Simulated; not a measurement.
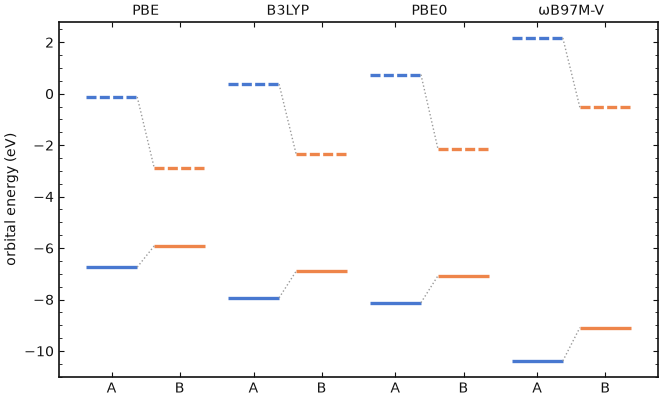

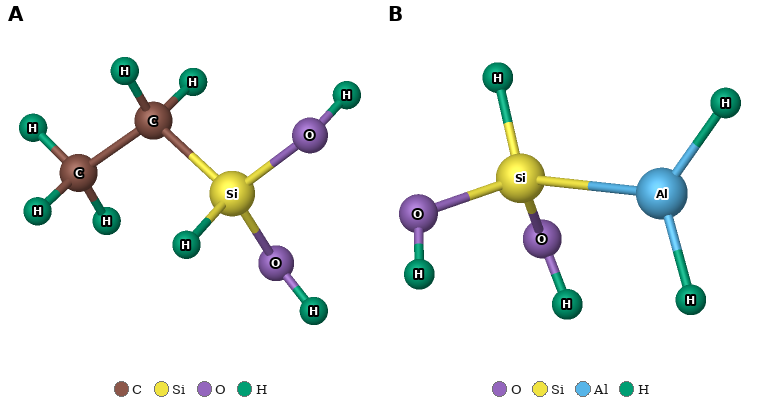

One change: A, C₂H₈O₂Si (SMILES CC[SiH](O)O), becomes B, AlSiH₅O₂ (SMILES O[SiH](O)[AlH2]). C₂H₅ on Si is replaced by AlH₂. HOMO (solid) and LUMO (dashed) computed in def2-TZVPP at PBE0-D4/def2-TZVP geometries, both minima by their frequencies, gas phase. Empty levels above zero depend strongly on the basis.

Question: What does the change do to HOMO and LUMO?

Answer: PBE: the HOMO rises by 0.83 eV, the LUMO falls by 2.76 eV, and the separation goes from 6.62 to 3.02 eV. B3LYP: the HOMO rises by 1.03 eV, the LUMO falls by 2.71 eV, and the separation goes from 8.31 to 4.56 eV. PBE0: the HOMO rises by 1.05 eV, the LUMO falls by 2.89 eV, and the separation goes from 8.86 to 4.92 eV. ωB97M-V: the HOMO rises by 1.29 eV, the LUMO falls by 2.69 eV, and the separation goes from 12.55 to 8.57 eV.

Question: Do the functionals agree on the effect?

Answer: They agree on the direction for both levels; the HOMO shift lies between 0.83 and 1.29 eV and the LUMO shift between −2.89 and −2.69 eV, while the separations themselves differ by up to 5.9 eV between functionals.

Known limits of this run: one conformer of each flexible molecule.
